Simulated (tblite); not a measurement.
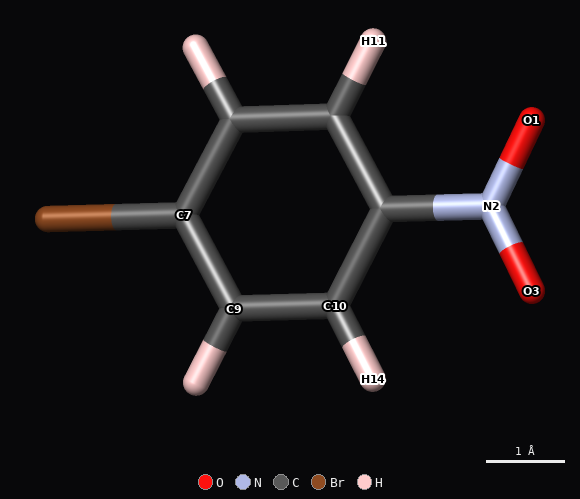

C$_{6}$H$_{4}$BrNO$_{2}$, before the relaxation. The picture is a stick view, seen at a tilt.

Level of theory: tblite 0.8.0, GFN2-xTB geometry optimisation, gas phase.

```xyz
14

O    -2.9751    0.9679    0.4818
N    -2.3977   -0.0783    0.1966
O    -2.9398   -1.1795    0.0330
C    -0.9312   -0.0248    0.0706
C    -0.2587    1.1813    0.2778
C     1.1290    1.2258    0.1457
C     1.8416    0.0665   -0.1657
Br    3.7292    0.1330   -0.3213
C     1.1774   -1.1504   -0.3514
C    -0.2233   -1.2010   -0.2281
H    -0.8001    2.0950    0.5110
H     1.6527    2.1658    0.2982
H     1.7196   -2.0513   -0.5842
H    -0.7243   -2.1506   -0.3862
```

**What does the optimiser find from here?**

The atom that moves furthest after the best rigid fit is O3 (0.054 Å). Largest moves by element: O 0.054 Å, H 0.051 Å, N 0.044 Å, C 0.031 Å, Br 0.030 Å. Among the contacts that change: N2–C4 1.473 → 1.444 Å, N2–O3 1.238 → 1.211 Å, C9–C10 1.407 → 1.380 Å, O1–N2 1.229 → 1.211 Å. Among the angles between lasting bonds that change: C4–C10–H14 122.1° → 119.4°. The energy falls by 0.106 eV in 14 geometry steps.

Step by step:

| step | E − E(0), eV |
| --- | --- |
| 0 | 0.0000 |
| 1 | -0.0599 |
| 2 | -0.0779 |
| 3 | -0.0897 |
| 4 | -0.0946 |
| 5 | -0.0990 |
| 6 | -0.1020 |
| 7 | -0.1033 |
| 8 | -0.1050 |
| 9 | -0.1057 |
| 10 | -0.1059 |
| 11 | -0.1060 |
| 12 | -0.1060 |
| 13 | -0.1060 |
| 14 | -0.1060 |

Final geometry:

```xyz
14

O    -2.9282    0.9498    0.4693
N    -2.3538   -0.0823    0.2010
O    -2.8927   -1.1534    0.0294
C    -0.9159   -0.0319    0.0761
C    -0.2571    1.1773    0.2678
C     1.1171    1.2259    0.1499
C     1.8122    0.0634   -0.1578
Br    3.6996    0.1299   -0.3199
C     1.1573   -1.1466   -0.3485
C    -0.2171   -1.1938   -0.2316
H    -0.8296    2.0604    0.5068
H     1.6479    2.1537    0.2944
H     1.7189   -2.0367   -0.5849
H    -0.7594   -2.1160   -0.3741
```

The end point in the same view:

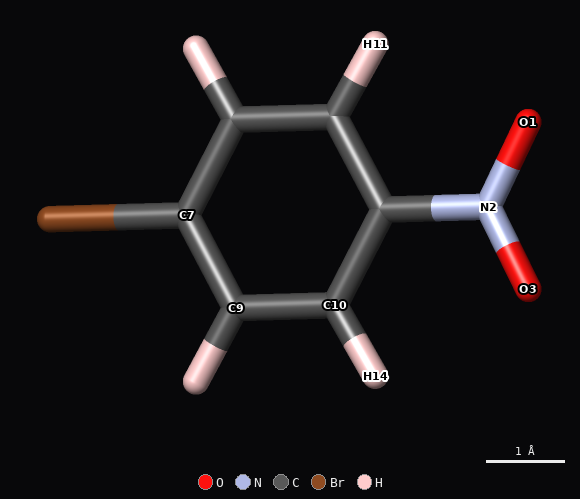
